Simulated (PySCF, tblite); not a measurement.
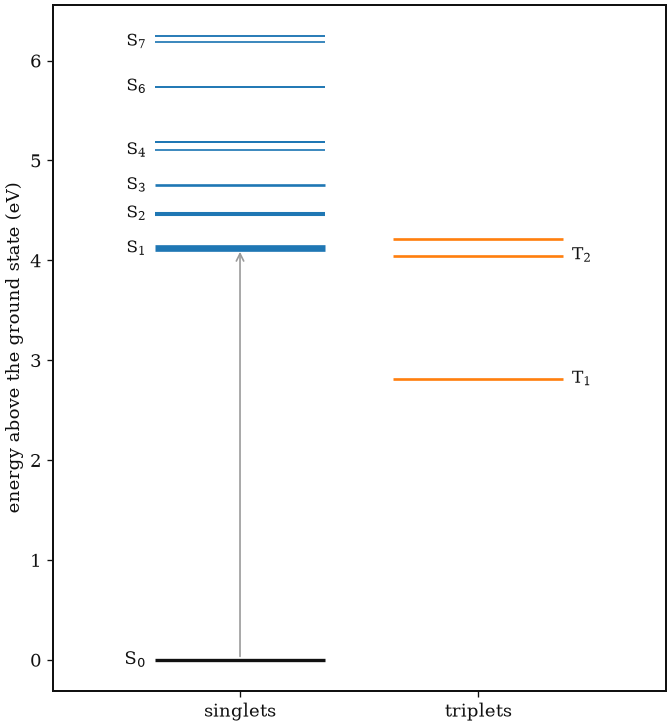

State diagram of C₃H₈B₂SSi, SMILES BBC1=C(S[SiH3])C1. Vertical TDDFT excitations, ωB97X-D/def2-SVPD, PySCF 2.14.0, at a GFN2-xTB geometry (a minimum by its frequencies), gas phase. Triplets in the Tamm-Dancoff approximation; only the lowest 8 singlets and 3 triplets were computed. Thicker singlet lines are brighter; the arrow marks the brightest.

Q: What are the energy, strength and character of the state that the arrow marks?

A: S1 at 4.12 eV (301 nm), f = 0.152, mainly HOMO → LUMO (77 %).

Q: What is the vertical gap between S1 and T1?

A: 1.31 eV: S1 at 4.12 eV, T1 at 2.81 eV.

Q: What character does the calculation give T1?

A: Mainly HOMO → LUMO (92 %).

Note: the tight-binding geometry is rougher than a DFT one and adds to the error; one conformer of a flexible molecule; core orbitals are frozen in the response.

Timing (inputs of 15 atoms): wall time 89 s, on one thread of Arm Neoverse N1. The hosts were shared with other jobs.
